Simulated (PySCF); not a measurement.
**BOBr: frequency calculation**

System: BOBr.
Method: RKS-based PBE0, B def2-TZVP, O def2-TZVP, Br def2-TZVP; non-relativistic Hamiltonian; density fitting (PySCF 2.14.0).

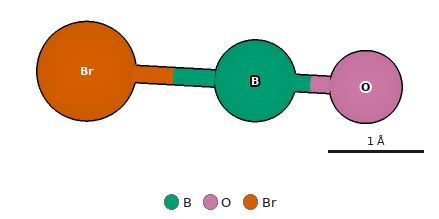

**Figure 1.** The structure (ball-and-stick view, seen at a tilt). Bond lengths as drawn: B–Br 1.84 Å and B–O 1.20 Å.

### The input
```python
from pyscf import gto, scf, dft
mol = gto.M(atom='''
B      0.000000     0.000000    -1.185628
O      0.000000     0.000000    -2.388646
Br     0.000000     0.000000     0.649511''',
    basis={'B': 'def2-TZVP', 'O': 'def2-TZVP', 'Br': 'def2-TZVP'},
    charge=0, spin=0)
mf = dft.RKS(mol, xc='PBE0')
mf.grids.atom_grid = (75, 302)
aux = {'B': 'def2-universal-JKFIT', 'O': 'def2-universal-JKFIT', 'Br': 'def2-universal-JKFIT'}
mf = mf.density_fit(auxbasis=aux)
mf.conv_tol = 1e-09
mf.diis_space = 10
mf.max_cycle = 60
mf.verbose = 4
mf.kernel()
```

The script is an equivalent of the set-up of the self-consistent field. The run itself was carried out by a driver, which started from the orbitals of the step before it where there was one and computed the further properties.

Command:
```bash
OMP_NUM_THREADS=2 python axn.py task.json out
```

### Log
```
init E= -2673.93002769534
  HOMO = -0.353250385901071  LUMO = -0.0152723435771038  gap/eV = 9.19685
cycle= 1 E= -2673.93002769534  delta_E= 1.36e-12  |g|= 5.31e-06  |ddm|= 6.78e-06
  HOMO = -0.353250540818156  LUMO = -0.0152719590455733  gap/eV = 9.19687
Extra cycle  E= -2673.93002769533  delta_E= 7.73e-12  |g|= 8.01e-06  |ddm|= 8.94e-06
converged SCF energy = -2673.93002769533
```

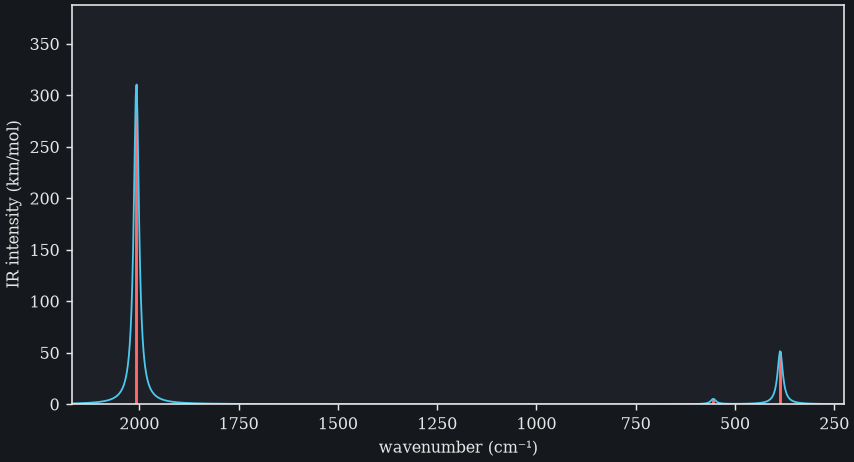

**Figure 2.** Harmonic infrared spectrum, unscaled: sticks (degenerate modes added up, dark ones marked on the axis) with a Lorentzian envelope of 16 cm⁻¹ full width, scaled to the tallest stick. 4 modes from 386 to 2007 cm⁻¹, none imaginary. The strongest line is at 2007 cm⁻¹ (310 km/mol). All modes, in cm⁻¹ (km/mol): 386 (26), 386 (26), 554 (5.1), 2007 (310).

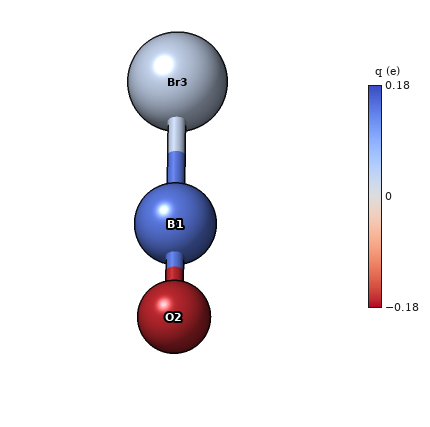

**Figure 3.** Mulliken charges, as the colour of each atom (ball-and-stick view, seen at an oblique angle; atoms are numbered from 1 in the order of the input). By element: B +0.14, O −0.17 and Br +0.03 e.

### Key numbers

```json
{"quantity": "outcome", "value": "converged"}
{"quantity": "total energy", "value": "−2673.930028 hartree"}
{"quantity": "HOMO", "value": "−9.61 eV"}
{"quantity": "LUMO", "value": "−0.42 eV"}
{"quantity": "zero-point energy", "value": "0.007595 hartree"}
{"quantity": "dipole moment", "value": "2.98 D"}
{"quantity": "wavenumbers, lowest and highest", "value": "386 and 2007 cm⁻¹"}
{"quantity": "hardware", "value": "2 threads of Arm Neoverse N1, 54 GiB of memory available, shared host"}
{"quantity": "wall time", "value": "34 s (CPU time 60 s)"}
{"quantity": "peak memory", "value": "0.93 GiB"}
```
